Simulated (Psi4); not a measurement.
## Single-point calculation of TiNH₂Cl₃

TiNH₂Cl₃, computed with B3LYP/def2-TZVP, RKS, dispersion D3(BJ) (Psi4 1.11).

The geometry comes from this level: PBE0-D4/def2-TZVP.

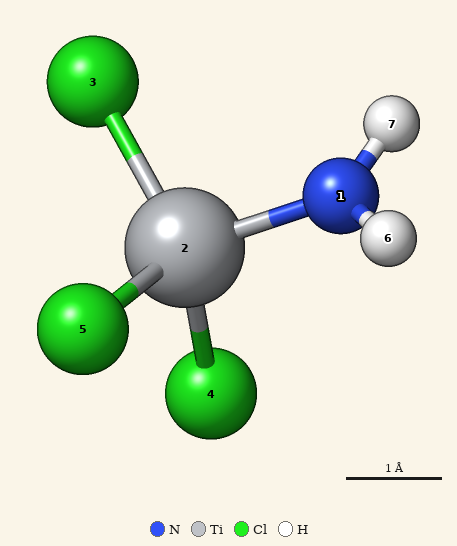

The input geometry (ball-and-stick view, seen at a tilt; atoms are numbered from 1 in the order of the input). Sticks mark near contacts. Bond lengths as drawn: Cl–Ti 2.18 to 2.19 Å, H–N 1.01 Å and N–Ti 1.84 Å.

**The input (cl3h2nti.in)**
```
memory 1600 mb

molecule {
  0 1
  N
  Ti 1 R2
  Cl 2 R3 1 A3
  Cl 2 R4 1 A4 3 D4
  Cl 2 R5 1 A5 3 D5
  H 1 R6 2 A6 3 D6
  H 1 R7 6 A7 2 D7

  R2 = 1.838121
  R3 = 2.180984
  A3 = 107.09854
  R4 = 2.191781
  A4 = 109.28986
  D4 = 118.65304
  R5 = 2.181456
  A5 = 107.17094
  D5 = -122.84399
  R6 = 1.011678
  A6 = 124.21542
  D6 = 153.85753
  R7 = 1.011674
  A7 = 111.51844
  D7 = -177.42117
  symmetry c1
}

set {
  basis def2-TZVP
}

e_tot, wfn = energy("b3lyp-d3(bj)", return_wfn=True)
```

Launched with:
```bash
psi4 cl3h2nti.in cl3h2nti.out -n 1
```

**What the program printed**
```
Psi4 1.11 release

   => Loading Basis Set <=

    Name: DEF2-TZVP
    Role: ORBITAL
    Keyword: BASIS

   => B3LYP-D3(BJ): Empirical Dispersion <=

        s6 =       1.000000
        s8 =       1.988900
        a1 =       0.398100
        a2 =       4.421100

         ---------------------------------------------------------
                                   SCF
                              RKS Reference
                        1 Threads,   1525 MiB Core
         ---------------------------------------------------------

  ==> Geometry <==

    Molecular point group: c1
    Full point group: C1

    Geometry (in Angstrom), charge = 0, multiplicity = 1:

       Center              X                  Y                   Z               Mass
    ------------   -----------------  -----------------  -----------------  -----------------
         N           -0.013545609783    -0.007937500493    -2.073044708369    14.003074004430
         TI          -0.013545609783    -0.007937500493    -0.234923708369    47.947941980000
         CL          -0.013545609783    -2.092523113815     0.406320417517    34.968852682000
         CL           1.801849382147     0.984029199092     0.489125352227    34.968852682000
         CL          -1.764607861594     1.122448836839     0.409093371054    34.968852682000
         H           -0.382149403283     0.743066914559    -2.641917266746     1.007825032230
         H            0.392613000554    -0.739347415541    -2.641867177770     1.007825032230

  Running in c1 symmetry.

  Rotational constants: A =      0.05334  B =      0.05074  C =      0.03703 [cm^-1]
  Rotational constants: A =   1599.17345  B =   1521.09142  C =   1110.07143 [MHz]
  Nuclear repulsion =  532.629404241218822

  Charge       = 0
  Multiplicity = 1
  Electrons    = 82
  Nalpha       = 41
  Nbeta        = 41

  ==> Algorithm <==

  SCF Algorithm Type is DF.
  DIIS enabled.
  MOM disabled.
  Fractional occupation disabled.
  Guess Type is SAD.
  Energy threshold   = 1.00e-06
  Density threshold  = 1.00e-06
  Integral threshold = 1.00e-12

  ==> Primary Basis <==

  Basis Set: DEF2-TZVP
    Blend: DEF2-TZVP
    Number of shells: 73
    Number of basis functions: 199
    Number of Cartesian functions: 226
    Spherical Harmonics?: true
    Max angular momentum: 3

  ==> DFT Potential <==

   => LibXC <=

    Version 7.1.2

   => Composite Functional: B3LYP-D3BJ2B <=

    B3LYP-d3bj2b Hyb-GGA Exchange-Correlation Functional

    Deriv               =              1
    GGA                 =           TRUE
    Meta                =          FALSE

    Exchange Hybrid     =           TRUE
    MP2 Hybrid          =          FALSE

   => Exchange Functionals <=

    0.0800   Slater exchange
    0.7200         Becke 88

   => Exact (HF) Exchange <=

    0.2000               HF

   => Correlation Functionals <=

    0.1900   Vosko, Wilk & Nusair (VWN5_RPA)
    0.8100   Lee, Yang & Parr

   => LibXC Density Thresholds  <==

    XC_HYB_GGA_XC_B3LYP:  1.00E-15

   => Molecular Quadrature <=

    Radial Scheme          =       TREUTLER
    Pruning Scheme         =           NONE
    Nuclear Scheme         =       TREUTLER

    Blocking Scheme        =         OCTREE
    BS radius alpha        =              1
    Pruning alpha          =              1
    Radial Points          =             75
    Spherical Points       =            302
    Total Points           =         151349
    Total Blocks           =           1228
    Max Points             =            256
    Max Functions          =            182
    Weights Tolerance      =       1.00E-15

   => Loading Basis Set <=

    Name: (DEF2-TZVP AUX)
    Role: JKFIT
    Keyword: DF_BASIS_SCF

  ==> Integral Setup <==

  DFHelper Memory: AOs need 0.224 GiB; user supplied 0.557 GiB.
  SCF_SUBTYPE=INCORE selected. In-core MEM_DF algorithm will be used.
  Using in-core AOs.

  ==> MemDFJK: Density-Fitted J/K Matrices <==

    J tasked:                   Yes
    K tasked:                   Yes
    wK tasked:                   No
    Memory [MiB]:               570
    Algorithm:                 Core
    Schwarz Cutoff:           1E-12
    Mask sparsity (%):       7.2170
    Fitting Condition:        1E-10

   => Auxiliary Basis Set <=

  Basis Set: (DEF2-TZVP AUX)
    Blend: DEF2-UNIVERSAL-JKFIT
    Number of shells: 209
    Number of basis functions: 761
    Number of Cartesian functions: 975
    Spherical Harmonics?: true
    Max angular momentum: 6

  Cached 100.0% of DFT collocation blocks in 0.561 [GiB].

  Minimum eigenvalue in the overlap matrix is 1.4625017719E-03.
  Reciprocal condition number of the overlap matrix is 2.3549236880E-04.
    Using symmetric orthogonalization.

  ==> Pre-Iterations <==

  SCF Guess: Superposition of Atomic Densities via on-the-fly atomic UHF (no occupation information).

   -------------------------
    Irrep   Nso     Nmo
   -------------------------
     A        199     199
   -------------------------
    Total     199     199
   -------------------------

  ==> Iterations <==

                           Total Energy        Delta E     RMS |[F,P]|

   @DF-RKS iter SAD: -2285.90245485714695   -2.28590e+03   0.00000e+00
   @DF-RKS iter   1: -2285.98359743941910   -8.11426e-02   5.44413e-03 ADIIS/DIIS
   @DF-RKS iter   2: -2282.35445969951297    3.62914e+00   1.56764e-02 ADIIS/DIIS
   @DF-RKS iter   3: -2286.10350238601586   -3.74904e+00   4.13091e-03 ADIIS/DIIS
   @DF-RKS iter   4: -2286.17048053080998   -6.69781e-02   3.93668e-03 ADIIS/DIIS
   @DF-RKS iter   5: -2286.40205306733696   -2.31573e-01   8.67601e-04 ADIIS/DIIS
   @DF-RKS iter   6: -2286.41471354018176   -1.26605e-02   2.26217e-04 ADIIS/DIIS
   @DF-RKS iter   7: -2286.41542169225340   -7.08152e-04   5.88132e-05 DIIS
   @DF-RKS iter   8: -2286.41548415355828   -6.24613e-05   1.34925e-05 DIIS
   @DF-RKS iter   9: -2286.41548699889609   -2.84534e-06   6.19320e-06 DIIS
   @DF-RKS iter  10: -2286.41548774104103   -7.42145e-07   1.73233e-06 DIIS
   @DF-RKS iter  11: -2286.41548779307777   -5.20367e-08   3.78784e-07 DIIS
  Energy and wave function converged.

  ==> Post-Iterations <==

   Electrons on quadrature grid:
      Ntotal   =   82.0000205219 ; deviation = 2.052e-05

    Orbital Energies [Eh]
    ---------------------

    Doubly Occupied:

       1A   -178.958828     2A   -101.527386     3A   -101.526948
       4A   -101.516822     5A    -19.989743     6A    -16.702668
       7A    -16.700470     8A    -16.700087     9A    -14.339912
      10A     -9.461477    11A     -9.461033    12A     -9.450820
      13A     -7.218112    14A     -7.217668    15A     -7.216657
      16A     -7.216539    17A     -7.216214    18A     -7.216096
      19A     -7.207652    20A     -7.206148    21A     -7.205571
      22A     -2.454358    23A     -1.569184    24A     -1.565452
      25A     -1.562834    26A     -0.867072    27A     -0.821052
      28A     -0.814884    29A     -0.806402    30A     -0.529848
      31A     -0.430336    32A     -0.395384    33A     -0.385218
      34A     -0.379785    35A     -0.367310    36A     -0.364380
      37A     -0.356055    38A     -0.348406    39A     -0.343138
      40A     -0.324834    41A     -0.302410

    Virtual:

      42A     -0.125280    43A     -0.114746    44A     -0.102223
      45A     -0.082390    46A     -0.074019    47A     -0.011004
      48A      0.048673    49A      0.070912    50A      0.101234
      51A      0.105682    52A      0.117355    53A      0.123996
      54A      0.142020    55A      0.149706    56A      0.155022
      57A      0.172747    58A      0.233659    59A      0.295898
      60A      0.304729    61A      0.309945    62A      0.312725
      63A      0.321213    64A      0.322589    65A      0.330024
      66A      0.334054    67A      0.353217    68A      0.353364
      69A      0.406173    70A      0.409162    71A      0.410860
      72A      0.422464    73A      0.425098    74A      0.436705
      75A      0.452802    76A      0.460147    77A      0.466884
      78A      0.467213    79A      0.485071    80A      0.489332
      81A      0.513893    82A      0.515423    83A      0.539337
      84A      0.548728    85A      0.560433    86A      0.572051
      87A      0.649309    88A      0.650599    89A      0.658974
      90A      0.680058    91A      0.739108    92A      0.797099
      93A      0.857873    94A      0.970686    95A      0.986935
      96A      0.998138    97A      1.076708    98A      1.077823
      99A      1.115189   100A      1.126006   101A      1.182585
     102A      1.295479   103A      1.304053   104A      1.365363
     105A      1.414428   106A      1.477916   107A      1.536447
     108A      1.545934   109A      1.579665   110A      1.649834
     111A      1.709489   112A      1.721079   113A      1.727818
     114A      1.731741   115A      1.742546   116A      1.761009
     117A      1.761786   118A      1.771009   119A      1.785563
     120A      1.795646   121A      1.797876   122A      1.806724
     123A      1.818831   124A      1.825717   125A      1.836875
     126A      1.872251   127A      1.876772   128A      1.890955
     129A      1.901200   130A      1.917227   131A      1.929948
     132A      1.955552   133A      1.965662   134A      1.979976
     135A      2.013740   136A      2.028248   137A      2.051680
     138A      2.066009   139A      2.066459   140A      2.067895
     141A      2.071034   142A      2.076914   143A      2.079442
     144A      2.093204   145A      2.110797   146A      2.135737
     147A      2.156272   148A      2.187418   149A      2.215801
     150A      2.233362   151A      2.235269   152A      2.246024
     153A      2.250286   154A      2.295789   155A      2.301760
     156A      2.316465   157A      2.324772   158A      2.331498
     159A      2.333046   160A      2.353808   161A      2.382934
     162A      2.387867   163A      2.401727   164A      2.416218
     165A      2.448052   166A      2.471957   167A      2.482712
     168A      2.589055   169A      2.880011   170A      3.037190
     171A      3.128927   172A      3.139100   173A      3.257889
     174A      3.261725   175A      4.034103   176A      4.220769
     177A      4.223904   178A      4.418538   179A      4.445627
     180A      4.588582   181A      4.699530   182A      4.743474
     183A      4.909764   184A      5.104175   185A      5.246256
     186A      5.651831   187A     10.687558   188A     10.697857
     189A     10.701705   190A     10.708630   191A     10.755575
     192A     10.776851   193A     10.844376   194A     10.904300
     195A     10.914825   196A     24.975660   197A     25.047843
     198A     25.060999   199A     31.601538

    Final Occupation by Irrep:
              A
    DOCC [    41 ]
    NA   [    41 ]
    NB   [    41 ]

  @DF-RKS Final Energy: -2286.41548779307777

   => Energetics <=

    Nuclear Repulsion Energy =            532.6294042412188219
    One-Electron Energy =               -4208.5636631255274551
    Two-Electron Energy =                1497.9726502963874282
    DFT Exchange-Correlation Energy =    -108.4366108619943105
    Empirical Dispersion Energy =          -0.0172683431625428
    VV10 Nonlocal Energy =                  0.0000000000000000
    Total Energy =                      -2286.4154877930782277

Computation Completed

Properties will be evaluated at   0.000000,   0.000000,   0.000000 [a0]

Properties computed using the SCF density matrix

 Multipole Moments:

 ------------------------------------------------------------------------------------
     Multipole            Electronic (a.u.)      Nuclear  (a.u.)        Total (a.u.)
 ------------------------------------------------------------------------------------

 L = 1.  Multiply by 2.5417464519 to convert [e a0] to [Debye]
 Dipole X            :         -0.1213629            0.0386853           -0.0826776
 Dipole Y            :         -0.0706912            0.0203442           -0.0503470
 Dipole Z            :          4.0870541           -5.2652562           -1.1782021
 Magnitude           :                                                    1.1821720

 ------------------------------------------------------------------------------------

	total time  =         18 seconds =       0.30 minutes

    Psi4 run time: 0:00:17.47
```

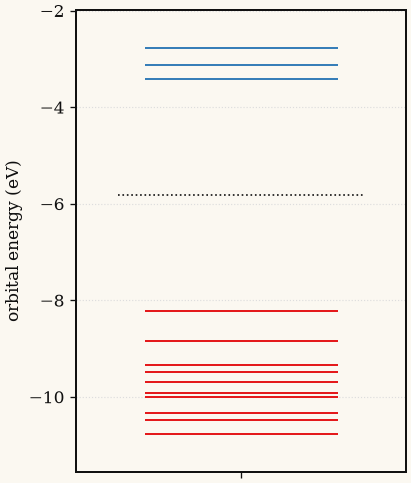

Orbital energies near the frontier; the dotted line parts filled from empty levels, and levels within 0.02 eV of each other stand side by side. Highest filled −8.23 eV, lowest empty −3.41 eV, 4.82 eV apart.

**Summary**

- outcome: converged
- total energy: −2286.415488 hartree
- dispersion energy: −0.017268 hartree
- basis functions: 199
- HOMO: −8.23 eV
- LUMO: −3.41 eV
- dipole moment: 3.00 D
- hardware: 1 thread of Intel Xeon @ 2.50GHz (Skylake/Cascade Lake), 160 GiB of memory available, shared host
- wall time: 19 s
- peak memory: 1.1 GiB
